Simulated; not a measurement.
# interstitial Li in Si: molecular dynamics

Purpose: to see whether the interstitial stays in its void or moves on. The start is relaxed first. Runs: 180 steps of 1 fs under a Langevin thermostat at 600 K; 130 steps of 1 fs under a Nosé-Hoover thermostat at 840 K. The host cell (diamond) has 16 atoms; the extra atom is the last.

Program: an electronic-structure code. Level of theory: DFT PBE+D3(BJ), plane waves, PAW, scalar-relativistic, collinear spin. These are calculated values, not measurements.

**1. The system as given**

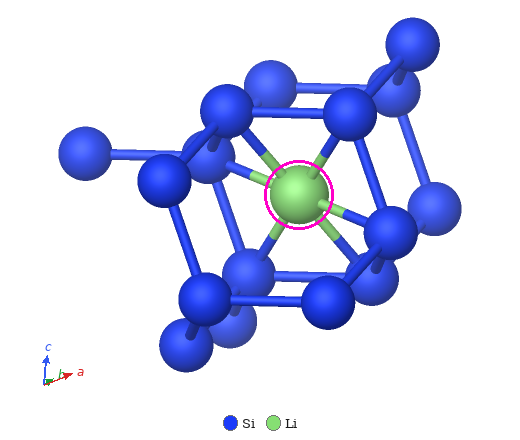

The starting structure, seen slightly off an axis (silicon blue, lithium green). Each atom of the cell is drawn once, at one copy chosen for all pictures, so bonds across the cell's faces may be missing. Ringed: Li17.

The coordinates stand in the first input below.

**2. Relaxing the start**

The input, input.yaml:

```yaml
crystal:
  lattice:
    - [0.0, 5.43, 5.43]
    - [5.43, 0.0, 5.43]
    - [5.43, 5.43, 0.0]
  atoms:
    - { symbol: Si, position: [0.0, 0.0, 0.0] }
    - { symbol: Si, position: [0.125, 0.125, 0.125] }
    - { symbol: Si, position: [0.0, 0.0, 0.5] }
    - { symbol: Si, position: [0.125, 0.125, 0.625] }
    - { symbol: Si, position: [0.0, 0.5, 0.0] }
    - { symbol: Si, position: [0.125, 0.625, 0.125] }
    - { symbol: Si, position: [0.0, 0.5, 0.5] }
    - { symbol: Si, position: [0.125, 0.625, 0.625] }
    - { symbol: Si, position: [0.5, 0.0, 0.0] }
    - { symbol: Si, position: [0.625, 0.125, 0.125] }
    - { symbol: Si, position: [0.5, 0.0, 0.5] }
    - { symbol: Si, position: [0.625, 0.125, 0.625] }
    - { symbol: Si, position: [0.5, 0.5, 0.0] }
    - { symbol: Si, position: [0.625, 0.625, 0.125] }
    - { symbol: Si, position: [0.5, 0.5, 0.5] }
    - { symbol: Si, position: [0.625, 0.625, 0.625] }
    - { symbol: Li, position: [0.8102496, 0.8203542, 0.3129815], spin: 1.0 }
magnetization:
  spin_polarized: true
basis:
  ecutwfc: 420.0
kpoints:
  mp_grid: { grid: [2, 2, 2] }
hamiltonian:
  xc: pbe
  dispersion: d3bj
  pseudopotentials: { kind: paw, paw: { folder: soft_1 } }
scf:
  occupations: { method: fermi_dirac, width: 0.02 }
  lower_state_search: "off"
relax:
  f_tol: 0.08
  max_steps: 25
  adjacent_minimum: "off"
```

Command:

```
$ dft run input.yaml --threads 1 --pin off --max-ram 3072MiB --backend cpu --events-out ev --progress --plain --runs-dir out
```

What it wrote, shortened:

```text
Warning: RAYON_NUM_THREADS=1 ignored (pool sized by the plan → 1); use --threads N
[...]
Pseudopotentials: kind: paw
Pseudopotential: Si, paw, valence charge 4, recommended cutoff 420 eV (normal), <dir>
Pseudopotential: Li, paw, valence charge 3, recommended cutoff 420 eV (normal), <dir>
Functional definition: PBE
[...]
Crystal: 17 atoms, lattice volume = 320.206 Å³
Basis set: ecut = 420 eV, 6231 PW (Γ), exchange–correlation on 108×108×108 points (8 copies of the dense FFT grid, shifted against one another)
Bands: 51, of which v1, the nominal top of the filled ones, is band 34 counted from 1 (33 counted from 0)
Symmetry: 1 space group operations
Space group: P1 (ITA 1), of the structure as read, at distance tolerance 6.8e-5 Å
Magnetic group: BNS 1.1 (UNI 1), of the structure as read, at distance tolerance 6.8e-5 Å
k-points: 8
[...]
spin=Collinear: Kerker preconditioning applied to the charge; magnetization (m = ρ↑ − ρ↓) channel mixes plain (no charge-response kernel on spin).
[...]
spin-set hold released at iteration 6 (site moments contracting): the magnetisation degrees of freedom join the quasi-Newton model from the next iteration; the mixer history was flushed
[...]
WARN: the starting moments were not kept: the SCF closed with an absolute magnetisation of 1.5e-2 μB, where they sum to 1 μB in size (1 site). That is at most 0.1 of that sum. Measured as dr2_m measures the in/out step, that magnetisation stands 2.5e-6 eV from none, at or under the [...]
relax step   1: F+E_penalty+E_count = -10380.37259277 eV  Δ(F+E_penalty+E_count) = +0.000e0 eV  max|allowed force component| = 1.475e0 eV/Å  Δτ_max = 0.0000 Å  (13 SCF iters, dr2 threshold 1.00e-4 eV, accepted)
[...]
relax step   2: F+E_penalty+E_count = -10380.72516933 eV  Δ(F+E_penalty+E_count) = -3.526e-1 eV  max|allowed force component| = 4.994e-1 eV/Å  Δτ_max = 0.0993 Å  (6 SCF iters, dr2 threshold 1.00e-4 eV, accepted)
```

**3. The output, continued: start relaxed**

The log, continued:

```text
preconditioner: auto → Kerker (q_TF=auto, 2.102 Å⁻¹)  [metal: Δε(μ)=0.001 eV  Ē_g=8.016 eV  σ=0.020 eV  W_gap=0.01  n_scr=58 (ndim 8)  ℏωp=16.7 eV  f_vac=0.000  D(μ)=6.51/eV (n_scr^D=26)]
spin=Collinear: Kerker preconditioning applied to the charge; magnetization (m = ρ↑ − ρ↓) channel mixes plain (no charge-response kernel on spin).
the starting moments were not kept: the SCF closed with an absolute magnetisation of 1.1e-3 μB, where they sum to 1 μB in size (1 site). That is at most 0.1 of that sum. Measured as dr2_m measures the in/out step, that magnetisation stands 1.6e-8 eV from none, at or under the dr2_threshold of 1.6e-5 eV: it is no larger than a step whose dr2_m would equal this threshold.
relax step   3: F+E_penalty+E_count = -10380.78772753 eV  Δ(F+E_penalty+E_count) = -6.256e-2 eV  max|allowed force component| = 1.090e-1 eV/Å  Δτ_max = 0.0668 Å  (6 SCF iters, dr2 threshold 1.56e-5 eV, accepted)
preconditioner: auto → Kerker (q_TF=auto, 2.102 Å⁻¹)  [metal: Δε(μ)=0.001 eV  Ē_g=8.016 eV  σ=0.020 eV  W_gap=0.02  n_scr=58 (ndim 8)  ℏωp=16.7 eV  f_vac=0.000  D(μ)=6.51/eV (n_scr^D=26)]
spin=Collinear: Kerker preconditioning applied to the charge; magnetization (m = ρ↑ − ρ↓) channel mixes plain (no charge-response kernel on spin).
the starting moments were not kept: the SCF closed with an absolute magnetisation of 9.5e-5 μB, where they sum to 1 μB in size (1 site). That is at most 0.1 of that sum. Measured as dr2_m measures the in/out step, that magnetisation stands 1.1e-10 eV from none, at or under the dr2_threshold of 1.0e-7 eV: it is no larger than a step whose dr2_m would equal this threshold.
relax step   4: F+E_penalty+E_count = -10380.85502653 eV  Δ(F+E_penalty+E_count) = -6.730e-2 eV  max|allowed force component| = 2.738e-1 eV/Å  Δτ_max = 0.2000 Å  (12 SCF iters, accepted)
preconditioner: auto → Kerker (q_TF=auto, 2.102 Å⁻¹)  [metal: Δε(μ)=0.096 eV  Ē_g=8.013 eV  σ=0.020 eV  W_gap=0.50  n_scr=58 (ndim 8)  ℏωp=16.7 eV  f_vac=0.000  D(μ)=6.66/eV (n_scr^D=50)]
spin=Collinear: Kerker preconditioning applied to the charge; magnetization (m = ρ↑ − ρ↓) channel mixes plain (no charge-response kernel on spin).
preconditioner: auto → Resta (q_TF=auto, 2.102 Å⁻¹)  ε∞=5.4  [insulator: Δε(μ)=0.097 eV  Ē_g=8.013 eV  σ=0.020 eV  W_gap=0.50  n_scr=58 (ndim 8)  ℏωp=16.7 eV  f_vac=0.000  D(μ)=6.67/eV (n_scr^D=50)  ε∞_Penn≈5.4]
spin=Collinear: Resta preconditioning applied to the charge; magnetization (m = ρ↑ − ρ↓) channel mixes plain (no charge-response kernel on spin).
the starting moments were not kept: the SCF closed with an absolute magnetisation of 2.5e-4 μB, where they sum to 1 μB in size (1 site). That is at most 0.1 of that sum. Measured as dr2_m measures the in/out step, that magnetisation stands 8.5e-10 eV from none, at or under the dr2_threshold of 1.0e-7 eV: it is no larger than a step whose dr2_m would equal this threshold.
relax step   5: F+E_penalty+E_count = -10380.97075056 eV  Δ(F+E_penalty+E_count) = -1.157e-1 eV  max|allowed force component| = 3.432e-1 eV/Å  Δτ_max = 0.1952 Å  (11 SCF iters, accepted)
preconditioner: auto → Kerker (q_TF=auto, 2.102 Å⁻¹)  [metal: Δε(μ)=0.002 eV  Ē_g=8.021 eV  σ=0.020 eV  W_gap=0.03  n_scr=58 (ndim 8)  ℏωp=16.7 eV  f_vac=0.000  D(μ)=6.87/eV (n_scr^D=50)]
spin=Collinear: Kerker preconditioning applied to the charge; magnetization (m = ρ↑ − ρ↓) channel mixes plain (no charge-response kernel on spin).
the starting moments were not kept: the SCF closed with an absolute magnetisation of 6.0e-4 μB, where they sum to 1 μB in size (1 site). That is at most 0.1 of that sum. Measured as dr2_m measures the in/out step, that magnetisation stands 4.7e-9 eV from none, at or under the dr2_threshold of 1.0e-4 eV: it is no larger than a step whose dr2_m would equal this threshold.
relax step   6: F+E_penalty+E_count = -10381.10259367 eV  Δ(F+E_penalty+E_count) = -1.318e-1 eV  max|allowed force component| = 3.001e-1 eV/Å  Δτ_max = 0.1944 Å  (7 SCF iters, dr2 threshold 1.00e-4 eV, accepted)
preconditioner: auto → Resta (q_TF=auto, 2.102 Å⁻¹)  ε∞=5.3  [insulator: Δε(μ)=0.131 eV  Ē_g=8.024 eV  σ=0.020 eV  W_gap=0.52  n_scr=58 (ndim 8)  ℏωp=16.7 eV  f_vac=0.000  D(μ)=6.97/eV (n_scr^D=50)  ε∞_Penn≈5.3]
spin=Collinear: Resta preconditioning applied to the charge; magnetization (m = ρ↑ − ρ↓) channel mixes plain (no charge-response kernel on spin).
the starting moments were not kept: the SCF closed with an absolute magnetisation of 7.0e-4 μB, where they sum to 1 μB in size (1 site). That is at most 0.1 of that sum. Measured as dr2_m measures the in/out step, that magnetisation stands 6.4e-9 eV from none, at or under the dr2_threshold of 6.9e-5 eV: it is no larger than a step whose dr2_m would equal this threshold.
relax step   7: F+E_penalty+E_count = -10381.22289834 eV  Δ(F+E_penalty+E_count) = -1.203e-1 eV  max|allowed force component| = 1.981e-1 eV/Å  Δτ_max = 0.2000 Å  (7 SCF iters, dr2 threshold 6.88e-5 eV, accepted)
preconditioner: auto → Resta (q_TF=auto, 2.102 Å⁻¹)  ε∞=5.3  [insulator: Δε(μ)=0.152 eV  Ē_g=8.030 eV  σ=0.020 eV  W_gap=0.54  n_scr=58 (ndim 8)  ℏωp=16.7 eV  f_vac=0.000  D(μ)=7.32/eV (n_scr^D=58)  ε∞_Penn≈5.3]
spin=Collinear: Resta preconditioning applied to the charge; magnetization (m = ρ↑ − ρ↓) channel mixes plain (no charge-response kernel on spin).
the starting moments were not kept: the SCF closed with an absolute magnetisation of 7.3e-4 μB, where they sum to 1 μB in size (1 site). That is at most 0.1 of that sum. Measured as dr2_m measures the in/out step, that magnetisation stands 7.4e-9 eV from none, at or under the dr2_threshold of 1.7e-5 eV: it is no larger than a step whose dr2_m would equal this threshold.
relax step   8: F+E_penalty+E_count = -10381.28076143 eV  Δ(F+E_penalty+E_count) = -5.786e-2 eV  max|allowed force component| = 2.154e-2 eV/Å  Δτ_max = 0.2000 Å  (7 SCF iters, dr2 threshold 1.71e-5 eV, accepted)
preconditioner: auto → Resta (q_TF=auto, 2.102 Å⁻¹)  ε∞=5.3  [insulator: Δε(μ)=0.167 eV  Ē_g=8.031 eV  σ=0.020 eV  W_gap=0.53  n_scr=58 (ndim 8)  ℏωp=16.7 eV  f_vac=0.000  D(μ)=7.14/eV (n_scr^D=58)  ε∞_Penn≈5.3]
spin=Collinear: Resta preconditioning applied to the charge; magnetization (m = ρ↑ − ρ↓) channel mixes plain (no charge-response kernel on spin).
the starting moments were not kept: the SCF closed with an absolute magnetisation of 6.8e-4 μB, where they sum to 1 μB in size (1 site). That is at most 0.1 of that sum. Measured as dr2_m measures the in/out step, that magnetisation stands 6.7e-9 eV from none, at or under the dr2_threshold of 1.0e-7 eV: it is no larger than a step whose dr2_m would equal this threshold.
relax step   9: F+E_penalty+E_count = -10381.28076145 eV  Δ(F+E_penalty+E_count) = -2.183e-8 eV  max|allowed force component| = 2.151e-2 eV/Å  Δτ_max = 0.0000 Å  (3 SCF iters, accepted)
Magnetization: 0.0006 μB (33.5003 up, 33.4997 down)
Absolute magnetization: 0.0007 μB (∫|ρ↑−ρ↓|, with the PAW one-centre terms)
Spin contamination: 0.0000 ħ² per cell (⟨S²⟩ above its minimum at these occupations)
Per-site moments (μB) at R_I (Å): [(1.0058787477641364e-5, 0.9486402030544596), (1.0703597321336257e-5, 0.9685324485168192), (9.387531818507703e-6, 0.9491200200747102), (1.6290793799387194e-6, 0.9486306830510793), (7.376472356484008e-6, 0.9619401032616641), (1.0582461182488055e-5, 0.968356186401558), (1.0074016110015874e-5, 0.9486306830510793), (1.070546524976617e-5, 0.9684606457394165), (7.373074640435462e-6, 0.961961618144586), (1.0585966327257492e-5, 0.968262746723203), (1.0045975674392328e-5, 0.9486450798025133), (1.0718044827273198e-5, 0.9685566058977967), (7.713981426400086e-6, 0.9621738200054579), (-5.92975719935332e-9, 0.9619401032616641), (7.373834949471204e-6, 0.9619459897701648), (1.0578796479485304e-5, 0.968333879239308), (-1.4256085116155304e-6, 0.989710782887218)]
Free energy (F): -10381.280761 eV
Harris-Foulkes:  -10381.280761 eV  (|F-HF|=1.91e-9)
[...]
Internal energy: -10381.272075 eV  (E = F + TS)
E sigma→0 (E₀):  -10381.276418 eV
Entropy (-TS):   -0.008686 eV (-0.511 meV/atom)
Fermi energy:    7.081440 eV
--- Per-component energies (eV) ---
  E_band       = 12.155986
  E_kinetic    = 676.607311
  E_local      = -514.129867  (includes V_loc(G=0)·N_el)
  E_nonlocal   = 345.185418
  E_hartree    = 163.789178
  E_xc         = -914.304569
  E_vxc        = -778.541348  (∫ρ·V_xc dr)
  E_paw        = -8210.704349  (= ΣΔE_a)
  E_vpaw       = -44.544823  (= ΣTr[D̂ρ^β])
  E_aug_tail   = 0.000863  (compensation charges beyond the density's cutoff)
  E_ewald      = -1922.258796
  E_disp       = -5.457263  (pairwise vdW)
  E_smearing   = -0.008686  (= −TS)
  E_closure    = 0.000000  (closes the sum)
  Σ components = -10381.280761   (vs F -10381.280761, Δ=0.00e0)
--- Forces (eV/Å), atoms counted from 1 ---
  atom   1  Si    -0.00104505     0.00025992    -0.00719895
  atom   2  Si     0.00127379     0.00149467    -0.00277494
  atom   3  Si     0.00969467     0.00870400     0.00939952
  atom   4  Si     0.00193692     0.00209255     0.00201858
  atom   5  Si     0.00006022    -0.00417214    -0.00540020
  atom   6  Si     0.00341082    -0.00281661    -0.00275752
  atom   7  Si    -0.00048771    -0.00850632    -0.00017429
  atom   8  Si     0.00145943    -0.00224398     0.00156184
  atom   9  Si    -0.00573293    -0.00131247    -0.00538761
  atom  10  Si    -0.00296872     0.00373040    -0.00295469
  atom  11  Si    -0.00686063     0.00006323    -0.00092933
  atom  12  Si    -0.00290193     0.00141711     0.00129866
  atom  13  Si    -0.00368719    -0.00499483    -0.00407224
  atom  14  Si    -0.00707997    -0.00795502    -0.00729022
  atom  15  Si    -0.00577007    -0.00419655    -0.00024981
  atom  16  Si    -0.00281311    -0.00285854     0.00348444
  atom  17  Li     0.02151209     0.02129456     0.02142699
  max |Σ_I F_I| component: 6.28e-7 eV/Å
--- Relaxed structure (9 steps of the walk, 9 accepted, 0 SCFs on fresh bases) ---
  F+E_penalty+E_count = -10381.28076145 eV   max|allowed force component| = 2.151e-2 eV/Å
  atoms:
    - { symbol: Si, position: [-0.0008068732907256023, -0.00014843734691932033, -0.012573996531854563] }
    - { symbol: Si, position: [0.12288238066120469, 0.12348521333657872, 0.11917524377570385] }
    - { symbol: Si, position: [-0.0018262632916014672, -0.0012661825120387567, 0.498321874014107] }
    - { symbol: Si, position: [0.12049746075981314, 0.12104985886792528, 0.6206499297582924] }
    - { symbol: Si, position: [-0.006141916731855407, 0.49793009449515724, -0.002549245385647131] }
    - { symbol: Si, position: [0.12357878161194605, 0.6202306153237839, 0.11979829456809293] }
    - { symbol: Si, position: [-0.0007604638760538296, 0.4878222042126566, 0.49941625738081513] }
    - { symbol: Si, position: [0.12286976511805908, 0.6196140078339754, 0.623033727625731] }
    - { symbol: Si, position: [0.49732900052624934, -0.005553587360798529, -0.00249701207562239] }
    - { symbol: Si, position: [0.6196239230627372, 0.12419944999247895, 0.11978699315590119] }
    - { symbol: Si, position: [0.4872754228157427, -0.00016120169162170406, 0.49935702933887494] }
    - { symbol: Si, position: [0.6190177535077144, 0.12348690607005147, 0.6230480069536041] }
    - { symbol: Si, position: [0.49793130154806364, 0.4985134552204302, -0.0019131377724476706] }
    - { symbol: Si, position: [0.6219359903594457, 0.6225158595245635, 0.12209471233309754] }
    - { symbol: Si, position: [0.4972877654356852, 0.4979411217007911, 0.4940191122671336] }
    - { symbol: Si, position: [0.6196340849681425, 0.6202295133150015, 0.6237444224025577] }
    - { symbol: Li, position: [0.8699214868154334, 0.8704653090179856, 0.37006928819166085] }
```

It took 2.5 min on 1 thread of Arm Neoverse V1, shared host; peak memory 0.66 GiB.

Step by step:

```tsv
step	energy from step 1 (eV/cell)	largest force component (eV/Å)
1	0.0000	1.4753
2	-0.3526	0.4994
3	-0.4151	0.1090
4	-0.4824	0.2738
5	-0.5982	0.3432
6	-0.7300	0.3001
7	-0.8503	0.1981
8	-0.9082	0.0215
9	-0.9082	0.0215
```

Step 1 is the start. Step 9 solves the same geometry again.

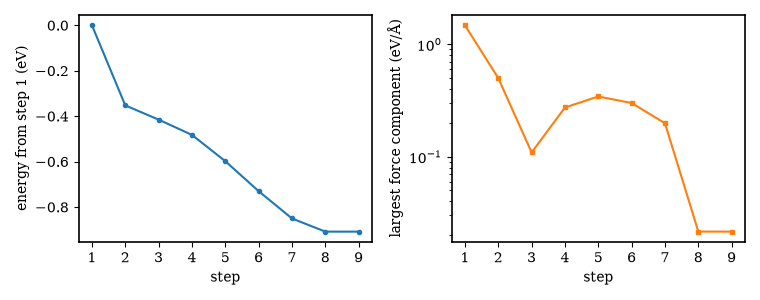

How energy and force went from step to step.

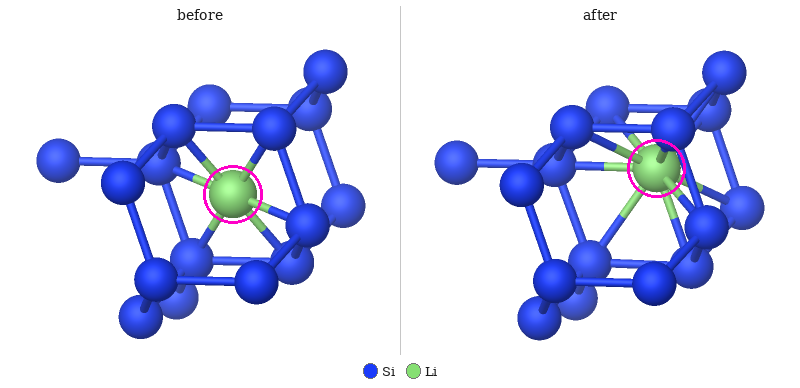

Before and after, at one scale. Each atom of the cell is drawn once, at one copy chosen for all pictures, so bonds across the cell's faces may be missing.

The atom that moved most is Li17, by 1.05 Å.

**4. Run 1**

180 steps of 1 fs under a Langevin thermostat at 600 K, from the relaxed start.

The input, input.yaml:

```yaml
crystal:
  lattice:
    - [0.0, 5.43, 5.43]
    - [5.43, 0.0, 5.43]
    - [5.43, 5.43, 0.0]
  atoms:
    - { symbol: Si, position: [-0.00080687, -0.00014844, -0.012574] }
    - { symbol: Si, position: [0.12288238, 0.12348521, 0.11917524] }
    - { symbol: Si, position: [-0.00182626, -0.00126618, 0.49832187] }
    - { symbol: Si, position: [0.12049746, 0.12104986, 0.62064993] }
    - { symbol: Si, position: [-0.00614192, 0.49793009, -0.00254925] }
    - { symbol: Si, position: [0.12357878, 0.62023062, 0.11979829] }
    - { symbol: Si, position: [-0.00076046, 0.4878222, 0.49941626] }
    - { symbol: Si, position: [0.12286977, 0.61961401, 0.62303373] }
    - { symbol: Si, position: [0.497329, -0.00555359, -0.00249701] }
    - { symbol: Si, position: [0.61962392, 0.12419945, 0.11978699] }
    - { symbol: Si, position: [0.48727542, -0.0001612, 0.49935703] }
    - { symbol: Si, position: [0.61901775, 0.12348691, 0.62304801] }
    - { symbol: Si, position: [0.4979313, 0.49851346, -0.00191314] }
    - { symbol: Si, position: [0.62193599, 0.62251586, 0.12209471] }
    - { symbol: Si, position: [0.49728777, 0.49794112, 0.49401911] }
    - { symbol: Si, position: [0.61963408, 0.62022951, 0.62374442] }
    - { symbol: Li, position: [0.86992149, 0.87046531, 0.37006929] }
magnetization:
  spin_polarized: true
basis:
  ecutwfc: 420.0
kpoints:
  mp_grid: { grid: [2, 2, 2] }
hamiltonian:
  xc: pbe
  dispersion: d3bj
  pseudopotentials: { kind: paw, paw: { folder: soft_1 } }
scf:
  occupations: { method: fermi_dirac, width: 0.02 }
  lower_state_search: "off"
md:
  timestep: 1
  n_steps: 180
  ensemble: nvt_langevin
  temperature: 600.0
  initial_velocities: maxwell_boltzmann
  seed: 556691
  friction: 0.01
```

Command:

```
$ dft run input.yaml --threads 1 --pin off --max-ram 3072MiB --backend cpu --events-out ev --progress --plain --runs-dir out
```

What it wrote, shortened:

```text
Warning: md: disabling space-group detection — thermal motion breaks the input geometry's symmetry, so no spatial operation reduces the k-mesh or symmetrises the density; time reversal is kept, so that k and −k are solved as one point where they differ and the mesh holds both, and exact [...]
Warning: RAYON_NUM_THREADS=1 ignored (pool sized by the plan → 1); use --threads N
[...]
[... 4 set-up lines as earlier in the session ...]
[...]
md step     4: t =     4.00 fs  T =   532.2 K  F+E_penalty+E_count = -10381.17504471 eV  E_kin = 1.169498 eV  (6 SCF iters)
[...]
md step     6: t =     6.00 fs  T =   450.7 K  F+E_penalty+E_count = -10381.05142393 eV  E_kin = 0.990295 eV  (5 SCF iters)
[...]
md step     8: t =     8.00 fs  T =   418.3 K  F+E_penalty+E_count = -10380.90247989 eV  E_kin = 0.919222 eV  (5 SCF iters)
md step     9: t =     9.00 fs  T =   355.7 K  F+E_penalty+E_count = -10380.82594558 eV  E_kin = 0.781667 eV  (5 SCF iters)
md step    10: t =    10.00 fs  T =   342.2 K  F+E_penalty+E_count = -10380.75166621 eV  E_kin = 0.751972 eV  (5 SCF iters)
```

**5. More of the same log: dynamics from the start**

The log, continued, shortened:

```text
md step    11: t =    11.00 fs  T =   314.6 K  F+E_penalty+E_count = -10380.68191415 eV  E_kin = 0.691313 eV  (5 SCF iters)
[...]
md step    30: t =    30.00 fs  T =   387.1 K  F+E_penalty+E_count = -10380.82104767 eV  E_kin = 0.850693 eV  (5 SCF iters)
[...]
md step    49: t =    49.00 fs  T =   300.9 K  F+E_penalty+E_count = -10380.48688676 eV  E_kin = 0.661297 eV  (5 SCF iters)
[...]
  atom   3  Si    -0.47864451    -0.08623125     0.33036199
  atom   4  Si    -0.10884662     0.50062524    -1.65503103
  atom   5  Si     0.51089874     1.03382019     0.77860376
  atom   6  Si    -0.54958498    -0.99040052    -0.05472070
  atom   7  Si    -0.55615609    -1.33192612    -0.79721036
  atom   8  Si     1.36612308     0.17896946     0.34224573
[...]
--- MD trajectory: 180 steps, t = 0.0 → 180.0 fs ---
  final state: T = 677.7 K   F+E_penalty+E_count = -10380.05255054 eV   E_kin = 1.489209 eV
```

Wall time 18 min (1 thread of Arm Neoverse V1, shared host); peak memory 0.62 GiB.

(Continued in part 2 of 3.)
